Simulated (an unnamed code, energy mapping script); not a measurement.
# TiI2 in the CdI2 structure: J from the energies of magnetic orders, part 2 of 3

How strongly do the moments of TiI2 in the CdI2 structure couple under PBE+U with a computed U? The plan is to run several orders and fit a Heisenberg model.

PBE with U on Ti d by linear response, ortho-atomic projectors; plane waves, U on orthogonalised atomic orbitals unless named otherwise, collinear spin, no spin–orbit coupling.

So far. Step 4 (Order 1: parallel, cell A of 6 atoms): The run ends ferromagnetic.

### 5. Order 2: compensated +−, cell A of 6 atoms

Level of this step: PBE with U = 4.21 eV on Ti d, ortho-atomic projectors (unnamed code).

This order reverses 4 of the 6 neighbours at 4.21 Å, 0 of the 2 neighbours at 6.68 Å and 4 of the 6 neighbours at 7.30 Å, counted for an average magnetic atom.

input.yaml

```yaml
crystal:
  lattice:
    - [-4.214663936, 0.0, 0.0]
    - [0.0, 0.0, -6.684390875]
    - [0.0, -7.300012074, 0.0]
  atoms:
    - { symbol: Ti, position: [0.5, 0.0, 0.5], spin: 1.0 }
    - { symbol: Ti, position: [0.0, 0.0, 0.0], spin: -1.0 }
    - { symbol: I, position: [0.500000001, 0.752073381, 0.166666666] }
    - { symbol: I, position: [0.0, 0.752073381, 0.666666666] }
    - { symbol: I, position: [0.0, 0.247926619, 0.333333334] }
    - { symbol: I, position: [0.499999999, 0.247926619, 0.833333334] }
magnetization:
  spin_polarized: true
kpoints:
  mp_grid: { grid: [6, 4, 4] }
hamiltonian:
  xc: pbe
  hubbard:
    sites:
      - { species: Ti, l: d, u_eff: 4.21 }
      - { site: 0, l: d, u_eff: 4.21, starting_ns: [{ spin: up, occupation_matrix: ti1_major }, { spin: down, occupation_matrix: ti1_minor }] }
      - { site: 1, l: d, u_eff: 4.21, starting_ns: [{ spin: up, occupation_matrix: ti1_minor }, { spin: down, occupation_matrix: ti1_major }] }
    projectors: ortho-atomic
    occupation_matrices:
      ti1_major:
        matrix:
          - [0.036, 0.0, 0.0, 0.0, 0.0]
          - [0.0, 0.568, 0.0, 0.0, -0.422]
          - [0.0, 0.0, 0.568, -0.422, 0.0]
          - [0.0, 0.0, -0.422, 0.566, 0.0]
          - [0.0, -0.422, 0.0, 0.0, 0.566]
      ti1_minor:
        matrix:
          - [0.027, 0.0, 0.0, 0.0, 0.0]
          - [0.0, 0.083, 0.0, 0.0, 0.045]
          - [0.0, 0.0, 0.083, 0.045, 0.0]
          - [0.0, 0.0, 0.045, 0.057, 0.0]
          - [0.0, 0.045, 0.0, 0.0, 0.057]
scf:
  occupations: { method: fermi_dirac, width: 0.05 }
output:
  eigenvalues: true
```

The run is started by

```
$ dft run input.yaml --threads 4 --pin off --max-ram 8192MiB --backend cpu --events-out ev --progress --plain --runs-dir out
```

Numbers of over 12 decimals in the logs are rounded to 6 here.

What it wrote:

```text
[...]
Crystal: 6 atoms, lattice volume = 205.659 Å³
Basis set: ecut = 420 eV, 4009 PW (Γ)
Bands: 57, of which v1, the nominal top of the filled ones, is band 46 counted from 1 (45 counted from 0)
Symmetry: 4 space group operations
[...]
k-points: 40 of 96
[...]
Starting moments: Σ|m| = 2 μB on 2 of 6 sites
[...]
SCF iter   1: F=—  HF=-35053.890969 eV  |F-HF|=—  |Δ(HF+E_count)|=         —  Δρ=4.37e-2 (↑4.37e-2 ↓4.37e-2)  dr2=2.08e1  dr2_m=1.54e0  M=0.000 μB ∫|m|=4.290 μB  β_m=1.00  ethr=3.10e-3  ⟨swp⟩=9.1  Hψ=10400  notcnv=0
[...]
SCF iter  22: F=-35051.683492 eV  HF=-35051.683492 eV  |F-HF|=1.14e-7  |Δ(HF+E_count)|=   3.38e-7  Δρ=3.23e-6 (↑3.23e-6 ↓3.23e-6)  dr2=7.03e-8  dr2_m=6.27e-9  M=0.000 μB ∫|m|=4.199 μB  ethr=1.09e-10  ⟨swp⟩=13.2  Hψ=10731  notcnv=0
SCF 1 converged in 22 iterations: F = -35051.683492 eV  dr2 = 7.03e-8
[...]
SCF converged after 22 iterations
Magnetization: 0.0000 μB (46.0000 up, 46.0000 down)
Absolute magnetization: 4.1954 μB (∫|ρ↑−ρ↓|, with the PAW one-centre terms)
[...]
Per-site moments (μB) at R_I (Å): [(1.712484, 1.214430), (-1.712484, 1.214430), (0.0060302, 1.214430), (-0.0060302, 1.214430), (-0.0060302, 1.214430), (0.0060302, 1.214430)]
Free energy (F): -35051.683492 eV
[...]
Internal energy: -35051.683492 eV  (E = F + TS)
E sigma→0 (E₀):  -35051.683492 eV
Fermi energy:    7.877228 eV
[...]
--- Specified on-site occupations, and those of the state reported ---
  electrons in the specified blocks: 5.2220 specified, 5.2295 found
[...]
--- Band table (eV; the first three rows and the last of 80) ---
  k-point 0 ↑: bands = [... 42 lower, 5.7885, 5.7946, 5.8511, 6.0499, 9.5915, 10.1378, 10.1684, 10.2728, ... 7 higher]
  k-point 1 ↑: bands = [... 42 lower, 5.5472, 5.5700, 5.9653, 6.0246, 9.6711, 10.1534, 10.2803, 10.3134, ... 7 higher]
  k-point 2 ↑: bands = [... 42 lower, 5.4045, 5.6344, 5.7612, 6.0916, 9.7244, 10.2030, 10.2893, 10.3229, ... 7 higher]
  k-point 39 ↓: bands = [... 42 lower, 5.0148, 5.0192, 5.6107, 5.8940, 9.6875, 10.2889, 10.4031, 10.4916, ... 7 higher]
Occupation matrices written to <dir>
```

The job ended after 19 s (4 threads of Arm Neoverse V1, shared host; peak memory 1.1 GiB).

Spin moment in the sphere by atom:

| atom | spin moment in the sphere (μB) |
| --- | --- |
| Ti1 | 1.71 |
| Ti2 | -1.71 |
| I3 | 0.01 |
| I4 | -0.01 |
| I5 | -0.01 |
| I6 | 0.01 |

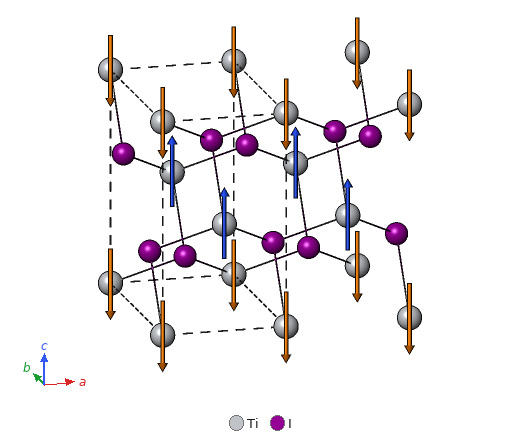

Spin moment in the sphere as arrows, the longest 1.71 μB. Up and down stand for the sign. Arrows give size and sign along the axis of quantisation, drawn up and down the page. The two directions have two colours. 2×1×1 cells are drawn. Some periodic images of atoms are drawn too.

The run ends antiferromagnetic, 6.22 meV a magnetic atom below the parallel order of its cell.

### 6. Run 3 (parallel; cell B, 6 atoms)

The parallel order again, as the reference for this cell.

This run holds the same structure in another cell (b 6.684 → 7.300 Å, c 7.300 → 7.902 Å, α 90.0 → 117.5°, β 90.0 → 105.5°).

input.yaml

```yaml
crystal:
  lattice:
    - [-4.214663936, 0.0, 0.0]
    - [0.0, 7.300012074, 0.0]
    - [2.107331968, -3.650006037, -6.684390875]
  atoms:
    - { symbol: Ti, position: [0.0, 0.0, 0.0], spin: 1.0 }
    - { symbol: Ti, position: [0.5, 0.5, 0.0], spin: 1.0 }
    - { symbol: I, position: [0.876036691, 0.209370024, 0.752073381] }
    - { symbol: I, position: [0.376036691, 0.709370024, 0.752073381] }
    - { symbol: I, position: [0.123963309, 0.790629976, 0.247926619] }
    - { symbol: I, position: [0.623963309, 0.290629976, 0.247926619] }
magnetization:
  spin_polarized: true
kpoints:
  mp_grid: { grid: [7, 4, 7] }
hamiltonian:
  xc: pbe
  hubbard:
    sites:
      - { species: Ti, l: d, u_eff: 4.21 }
      - { site: 0, l: d, u_eff: 4.21, starting_ns: [{ spin: up, occupation_matrix: ti1_major }, { spin: down, occupation_matrix: ti1_minor }] }
      - { site: 1, l: d, u_eff: 4.21, starting_ns: [{ spin: up, occupation_matrix: ti1_major }, { spin: down, occupation_matrix: ti1_minor }] }
    projectors: ortho-atomic
    occupation_matrices:
      ti1_major:
        matrix:
          - [0.036, 0.0, 0.0, 0.0, 0.0]
          - [0.0, 0.568, 0.0, 0.0, -0.422]
          - [0.0, 0.0, 0.568, -0.422, 0.0]
          - [0.0, 0.0, -0.422, 0.566, 0.0]
          - [0.0, -0.422, 0.0, 0.0, 0.566]
      ti1_minor:
        matrix:
          - [0.027, 0.0, 0.0, 0.0, 0.0]
          - [0.0, 0.083, 0.0, 0.0, 0.045]
          - [0.0, 0.0, 0.083, 0.045, 0.0]
          - [0.0, 0.0, 0.045, 0.057, 0.0]
          - [0.0, 0.045, 0.0, 0.0, 0.057]
scf:
  occupations: { method: fermi_dirac, width: 0.05 }
output:
  eigenvalues: true
```

What it wrote:

```text
[...]
Crystal: 6 atoms, lattice volume = 205.659 Å³
Basis set: ecut = 420 eV, 4033 PW (Γ)
Bands: 57, of which v1, the nominal top of the filled ones, is band 46 counted from 1 (45 counted from 0)
Symmetry: 8 space group operations
[...]
k-points: 60 of 196
[...]
Starting moments: Σ|m| = 2 μB on 2 of 6 sites
[...]
k-point 0 ↑: bands = [... 42 lower, 5.2591, 5.3185, 5.7883, 5.7883, 6.0600, 6.1172, 9.5383, 9.7622, ... 7 higher]
  k-point 1 ↑: bands = [... 42 lower, 5.2620, 5.3592, 5.7630, 5.7630, 5.7935, 6.1406, 9.5336, 9.7612, ... 7 higher]
  k-point 2 ↑: bands = [... 42 lower, 5.2709, 5.2709, 5.4206, 5.7029, 5.7029, 6.1903, 9.5236, 9.7674, ... 7 higher]
  k-point 59 ↓: bands = [... 42 lower, 5.0904, 5.1891, 10.0306, 10.1013, 10.7843, 10.7930, 11.0024, 11.0614, ... 7 higher]
Occupation matrices written to <dir>
[key lines of the parts left out:]
SCF converged after 14 iterations
Magnetization: 4.0000 μB (48.0000 up, 44.0000 down)
Free energy (F): -35051.671228 eV
Fermi energy:    7.906433 eV
```

Wall time 41 s (4 threads); peak memory 1.4 GiB.

The run ends ferromagnetic. For each magnetic atom its energy differs from the parallel run of the first cell by -0.08 meV, an error that one common reference would have brought in.

### 7. Order 4: compensated +−, cell B of 6 atoms

This order reverses 4 of the 6 neighbours at 4.21 Å, 2 of the 2 neighbours at 6.68 Å and 4 of the 6 neighbours at 7.30 Å, counted for an average magnetic atom.

input.yaml, as its differences from that of step 6:

```diff
@@ -7,3 +7,3 @@
     - { symbol: Ti, position: [0.0, 0.0, 0.0], spin: 1.0 }
-    - { symbol: Ti, position: [0.5, 0.5, 0.0], spin: 1.0 }
+    - { symbol: Ti, position: [0.5, 0.5, 0.0], spin: -1.0 }
     - { symbol: I, position: [0.876036691, 0.209370024, 0.752073381] }
@@ -22,3 +22,3 @@
       - { site: 0, l: d, u_eff: 4.21, starting_ns: [{ spin: up, occupation_matrix: ti1_major }, { spin: down, occupation_matrix: ti1_minor }] }
-      - { site: 1, l: d, u_eff: 4.21, starting_ns: [{ spin: up, occupation_matrix: ti1_major }, { spin: down, occupation_matrix: ti1_minor }] }
+      - { site: 1, l: d, u_eff: 4.21, starting_ns: [{ spin: up, occupation_matrix: ti1_minor }, { spin: down, occupation_matrix: ti1_major }] }
     projectors: ortho-atomic
```

What it wrote:

```text
[...]
Crystal: 6 atoms, lattice volume = 205.659 Å³
Basis set: ecut = 420 eV, 4033 PW (Γ)
Bands: 57, of which v1, the nominal top of the filled ones, is band 46 counted from 1 (45 counted from 0)
Symmetry: 4 space group operations
[...]
k-points: 60 of 196
[...]
Starting moments: Σ|m| = 2 μB on 2 of 6 sites
[...]
k-point 0 ↑: bands = [... 42 lower, 5.7366, 5.7886, 5.7946, 6.0499, 9.6182, 10.1390, 10.1957, 10.3433, ... 7 higher]
  k-point 1 ↑: bands = [... 42 lower, 5.7535, 5.7690, 5.7694, 5.7918, 9.6125, 10.1675, 10.2250, 10.3396, ... 7 higher]
  k-point 2 ↑: bands = [... 42 lower, 5.3895, 5.7013, 5.7087, 5.8091, 9.5970, 10.1668, 10.2944, 10.2949, ... 7 higher]
  k-point 59 ↓: bands = [... 42 lower, 5.0069, 5.1449, 5.7111, 6.0069, 9.6806, 10.2385, 10.3212, 10.4290, ... 7 higher]
Occupation matrices written to <dir>
[key lines of the parts left out:]
SCF converged after 23 iterations
Magnetization: 0.0000 μB (46.0000 up, 46.0000 down)
Free energy (F): -35051.683635 eV
Fermi energy:    7.873526 eV
```

The job ended after 35 s (4 threads; peak memory 1.4 GiB; 2.3 min of CPU time).

The run ends antiferromagnetic, 6.20 meV a magnetic atom below the parallel order of its cell.

### 8. Run 5 (parallel; cell C, 9 atoms)

The parallel order again, as the reference for this cell.

input.yaml

```yaml
crystal:
  lattice:
    - [0.0, 0.0, -6.684390875]
    - [0.0, 7.300012074, 0.0]
    - [6.321995904, -3.650006037, 0.0]
  atoms:
    - { symbol: Ti, position: [0.0, 0.0, 0.0], spin: 1.0 }
    - { symbol: Ti, position: [0.0, 0.333333333, 0.666666667], spin: 1.0 }
    - { symbol: Ti, position: [0.0, 0.666666667, 0.333333333], spin: 1.0 }
    - { symbol: I, position: [0.752073381, 0.333333333, 0.0] }
    - { symbol: I, position: [0.752073381, 0.666666667, 0.666666666] }
    - { symbol: I, position: [0.752073381, 0.0, 0.333333333] }
    - { symbol: I, position: [0.247926619, 0.333333333, 0.333333334] }
    - { symbol: I, position: [0.247926619, 0.666666667, 0.0] }
    - { symbol: I, position: [0.247926619, 0.0, 0.666666667] }
magnetization:
  spin_polarized: true
kpoints:
  mp_grid: { grid: [4, 4, 4] }
hamiltonian:
  xc: pbe
  hubbard:
    sites:
      - { species: Ti, l: d, u_eff: 4.21 }
      - { site: 0, l: d, u_eff: 4.21, starting_ns: [{ spin: up, occupation_matrix: ti1_major }, { spin: down, occupation_matrix: ti1_minor }] }
      - { site: 1, l: d, u_eff: 4.21, starting_ns: [{ spin: up, occupation_matrix: ti1_major }, { spin: down, occupation_matrix: ti1_minor }] }
      - { site: 2, l: d, u_eff: 4.21, starting_ns: [{ spin: up, occupation_matrix: ti1_major }, { spin: down, occupation_matrix: ti1_minor }] }
    projectors: ortho-atomic
    occupation_matrices:
      ti1_major:
        matrix:
          - [0.036, 0.0, 0.0, 0.0, 0.0]
          - [0.0, 0.568, 0.0, 0.0, -0.422]
          - [0.0, 0.0, 0.568, -0.422, 0.0]
          - [0.0, 0.0, -0.422, 0.566, 0.0]
          - [0.0, -0.422, 0.0, 0.0, 0.566]
      ti1_minor:
        matrix:
          - [0.027, 0.0, 0.0, 0.0, 0.0]
          - [0.0, 0.083, 0.0, 0.0, 0.045]
          - [0.0, 0.0, 0.083, 0.045, 0.0]
          - [0.0, 0.0, 0.045, 0.057, 0.0]
          - [0.0, 0.045, 0.0, 0.0, 0.057]
scf:
  occupations: { method: fermi_dirac, width: 0.05 }
output:
  eigenvalues: true
```

What it wrote:

```text
[...]
Crystal: 9 atoms, lattice volume = 308.489 Å³
Basis set: ecut = 420 eV, 6071 PW (Γ)
Bands: 85, of which v1, the nominal top of the filled ones, is band 69 counted from 1 (68 counted from 0)
Symmetry: 36 space group operations
[...]
k-points: 13 of 64
[...]
Starting moments: Σ|m| = 3 μB on 3 of 9 sites
[...]
k-point 0 ↑: bands = [... 65 lower, 5.7883, 5.7883, 6.0446, 6.0446, 6.0446, 6.0446, 6.0600, 9.5384, ... 12 higher]
  k-point 1 ↑: bands = [... 65 lower, 5.5210, 5.8339, 5.8505, 5.8662, 6.0313, 6.1084, 6.1306, 9.6748, ... 12 higher]
  k-point 2 ↑: bands = [... 65 lower, 5.4041, 5.4494, 5.5510, 5.5510, 6.1560, 6.1560, 6.2330, 9.7587, ... 12 higher]
  k-point 12 ↓: bands = [... 65 lower, 5.2475, 10.2730, 10.2730, 10.3369, 10.8132, 10.8836, 10.8836, 11.0193, ... 12 higher]
Occupation matrices written to <dir>
[key lines of the parts left out:]
SCF converged after 14 iterations
Magnetization: 6.0000 μB (72.0000 up, 66.0000 down)
Free energy (F): -52577.506814 eV
Fermi energy:    7.905000 eV
```

Wall time 18 s (4 threads); peak memory 1.2 GiB.

The run ends ferromagnetic. For each magnetic atom its energy differs from the parallel run of the first cell by -0.07 meV, an error that one common reference would have brought in.

### 9. Run 6 (uncompensated ++−; cell C, 9 atoms)

This order reverses 4 of the 6 neighbours at 4.21 Å, 0 of the 2 neighbours at 6.68 Å and 0 of the 6 neighbours at 7.30 Å, counted for an average magnetic atom.

input.yaml, as its differences from that of step 8:

```diff
@@ -8,3 +8,3 @@
     - { symbol: Ti, position: [0.0, 0.333333333, 0.666666667], spin: 1.0 }
-    - { symbol: Ti, position: [0.0, 0.666666667, 0.333333333], spin: 1.0 }
+    - { symbol: Ti, position: [0.0, 0.666666667, 0.333333333], spin: -1.0 }
     - { symbol: I, position: [0.752073381, 0.333333333, 0.0] }
@@ -26,3 +26,3 @@
       - { site: 1, l: d, u_eff: 4.21, starting_ns: [{ spin: up, occupation_matrix: ti1_major }, { spin: down, occupation_matrix: ti1_minor }] }
-      - { site: 2, l: d, u_eff: 4.21, starting_ns: [{ spin: up, occupation_matrix: ti1_major }, { spin: down, occupation_matrix: ti1_minor }] }
+      - { site: 2, l: d, u_eff: 4.21, starting_ns: [{ spin: up, occupation_matrix: ti1_minor }, { spin: down, occupation_matrix: ti1_major }] }
     projectors: ortho-atomic
```

What it wrote:

```text
[...]
Crystal: 9 atoms, lattice volume = 308.489 Å³
Basis set: ecut = 420 eV, 6071 PW (Γ)
Bands: 85, of which v1, the nominal top of the filled ones, is band 69 counted from 1 (68 counted from 0)
Symmetry: 12 space group operations
[...]
k-points: 13 of 64
[...]
Starting moments: Σ|m| = 3 μB on 3 of 9 sites
[...]
k-point 0 ↑: bands = [... 65 lower, 5.7908, 5.7908, 6.0535, 6.0549, 6.0549, 9.6251, 9.6329, 10.1079, ... 12 higher]
  k-point 1 ↑: bands = [... 65 lower, 5.6185, 5.8506, 5.8763, 6.0426, 6.1312, 9.6948, 9.7248, 10.0548, ... 12 higher]
  k-point 2 ↑: bands = [... 65 lower, 5.4697, 5.5183, 5.5493, 6.1624, 6.2119, 9.6787, 9.7667, 10.0618, ... 12 higher]
  k-point 12 ↓: bands = [... 65 lower, 5.1304, 5.7805, 5.8795, 9.7201, 10.1473, 10.2455, 10.5032, 10.5223, ... 12 higher]
Occupation matrices written to <dir>
[key lines of the parts left out:]
SCF converged after 14 iterations
Magnetization: 2.0000 μB (70.0000 up, 68.0000 down)
Free energy (F): -52577.522697 eV
Fermi energy:    7.900284 eV
```

It took 19 s on 4 threads; peak memory 1.2 GiB.

The run ends ferrimagnetic, 5.29 meV a magnetic atom below the parallel order of its cell.

### 10. Order 7: parallel, cell D of 6 atoms

A new cell needs its own zero of energy.

input.yaml

```yaml
crystal:
  lattice:
    - [4.214663936, 0.0, 0.0]
    - [-2.107331968, 3.650006037, 0.0]
    - [0.0, 0.0, 13.36878175]
  atoms:
    - { symbol: Ti, position: [0.0, 0.0, 0.0], spin: 1.0 }
    - { symbol: Ti, position: [0.0, 0.0, 0.5], spin: 1.0 }
    - { symbol: I, position: [0.333333333, 0.666666667, 0.12396331] }
    - { symbol: I, position: [0.333333333, 0.666666667, 0.62396331] }
    - { symbol: I, position: [0.666666667, 0.333333333, 0.37603669] }
    - { symbol: I, position: [0.666666667, 0.333333333, 0.87603669] }
magnetization:
  spin_polarized: true
kpoints:
  mp_grid: { grid: [7, 7, 2] }
hamiltonian:
  xc: pbe
  hubbard:
    sites:
      - { species: Ti, l: d, u_eff: 4.21 }
      - { site: 0, l: d, u_eff: 4.21, starting_ns: [{ spin: up, occupation_matrix: ti1_major }, { spin: down, occupation_matrix: ti1_minor }] }
      - { site: 1, l: d, u_eff: 4.21, starting_ns: [{ spin: up, occupation_matrix: ti1_major }, { spin: down, occupation_matrix: ti1_minor }] }
    projectors: ortho-atomic
    occupation_matrices:
      ti1_major:
        matrix:
          - [0.036, 0.0, 0.0, 0.0, 0.0]
          - [0.0, 0.568, 0.0, 0.0, -0.422]
          - [0.0, 0.0, 0.568, -0.422, 0.0]
          - [0.0, 0.0, -0.422, 0.566, 0.0]
          - [0.0, -0.422, 0.0, 0.0, 0.566]
      ti1_minor:
        matrix:
          - [0.027, 0.0, 0.0, 0.0, 0.0]
          - [0.0, 0.083, 0.0, 0.0, 0.045]
          - [0.0, 0.0, 0.083, 0.045, 0.0]
          - [0.0, 0.0, 0.045, 0.057, 0.0]
          - [0.0, 0.045, 0.0, 0.0, 0.057]
scf:
  occupations: { method: fermi_dirac, width: 0.05 }
output:
  eigenvalues: true
```

What it wrote:

```text
[...]
Crystal: 6 atoms, lattice volume = 205.659 Å³
Basis set: ecut = 420 eV, 4023 PW (Γ)
Bands: 57, of which v1, the nominal top of the filled ones, is band 46 counted from 1 (45 counted from 0)
Symmetry: 24 space group operations
[...]
k-points: 16 of 98
[...]
Starting moments: Σ|m| = 2 μB on 2 of 6 sites
[...]
k-point 0 ↑: bands = [... 42 lower, 5.2838, 5.6415, 5.6415, 5.7883, 5.7883, 6.0600, 9.5152, 9.5384, ... 7 higher]
  k-point 1 ↑: bands = [... 42 lower, 5.3517, 5.3517, 5.7193, 5.7193, 5.7193, 5.7193, 9.5261, 9.5261, ... 7 higher]
  k-point 2 ↑: bands = [... 42 lower, 5.0631, 5.5021, 5.6164, 5.8661, 5.9383, 5.9517, 9.6727, 9.7401, ... 7 higher]
  k-point 15 ↓: bands = [... 42 lower, 5.0449, 5.0449, 10.5316, 10.5316, 10.8777, 10.8777, 11.2109, 11.2109, ... 7 higher]
Occupation matrices written to <dir>
[key lines of the parts left out:]
SCF converged after 15 iterations
Magnetization: 4.0000 μB (48.0000 up, 44.0000 down)
Free energy (F): -35051.671140 eV
Fermi energy:    7.905528 eV
```

The job ended after 10 s (4 threads; peak memory 0.85 GiB).

The run ends ferromagnetic. For each magnetic atom its energy differs from the parallel run of the first cell by -0.04 meV, an error that one common reference would have brought in.

### 11. Compensated +− start in cell D (6 atoms)

This order reverses 0 of the 6 neighbours at 4.21 Å, 2 of the 2 neighbours at 6.68 Å and 0 of the 6 neighbours at 7.30 Å, counted for an average magnetic atom.

input.yaml, as its differences from that of step 10:

```diff
@@ -7,3 +7,3 @@
     - { symbol: Ti, position: [0.0, 0.0, 0.0], spin: 1.0 }
-    - { symbol: Ti, position: [0.0, 0.0, 0.5], spin: 1.0 }
+    - { symbol: Ti, position: [0.0, 0.0, 0.5], spin: -1.0 }
     - { symbol: I, position: [0.333333333, 0.666666667, 0.12396331] }
@@ -22,3 +22,3 @@
       - { site: 0, l: d, u_eff: 4.21, starting_ns: [{ spin: up, occupation_matrix: ti1_major }, { spin: down, occupation_matrix: ti1_minor }] }
-      - { site: 1, l: d, u_eff: 4.21, starting_ns: [{ spin: up, occupation_matrix: ti1_major }, { spin: down, occupation_matrix: ti1_minor }] }
+      - { site: 1, l: d, u_eff: 4.21, starting_ns: [{ spin: up, occupation_matrix: ti1_minor }, { spin: down, occupation_matrix: ti1_major }] }
     projectors: ortho-atomic
```

What it wrote:

```text
[...]
Crystal: 6 atoms, lattice volume = 205.659 Å³
Basis set: ecut = 420 eV, 4023 PW (Γ)
Bands: 57, of which v1, the nominal top of the filled ones, is band 46 counted from 1 (45 counted from 0)
Symmetry: 12 space group operations
[...]
k-points: 16 of 98
[...]
Starting moments: Σ|m| = 2 μB on 2 of 6 sites
[...]
k-point 0 ↑: bands = [... 42 lower, 5.6421, 5.7908, 5.7908, 6.0499, 9.5263, 10.2290, 10.3712, 10.3712, ... 7 higher]
  k-point 1 ↑: bands = [... 42 lower, 5.7200, 5.7200, 5.7227, 5.7227, 9.5262, 10.2423, 10.3812, 10.3812, ... 7 higher]
  k-point 2 ↑: bands = [... 42 lower, 5.5597, 5.5673, 5.9091, 5.9358, 9.7077, 10.1398, 10.3233, 10.4003, ... 7 higher]
  k-point 15 ↓: bands = [... 42 lower, 4.9319, 5.0039, 5.9579, 6.0360, 9.7161, 10.1283, 10.3499, 10.5716, ... 7 higher]
Occupation matrices written to <dir>
[key lines of the parts left out:]
SCF converged after 14 iterations
Magnetization: 0.0000 μB (46.0000 up, 46.0000 down)
Free energy (F): -35051.671161 eV
Fermi energy:    7.900556 eV
```

The job ended after 4.7 s (4 threads; peak memory 0.79 GiB).

The run ends antiferromagnetic, 0.01 meV a magnetic atom below the parallel order of its cell.

(Part 2 of 3 ends here.)

[Logs and program files are shortened in this print: banners, set-up blocks, solver, clock and traceback lines can be left out without a mark of their own.]

[Logs are printed without paths, hosts, clocks, repeated set-up lines and the standing remarks that a program may print on its own settings, such as how far it seeks lower states.]

[Hosts, paths, dates, database ids (printed as entryN), source tags and the programs' standing remarks are cut or masked in the printed files.]

[Where a cell is said to come from a database of computed structures, the database is the Materials Project.]
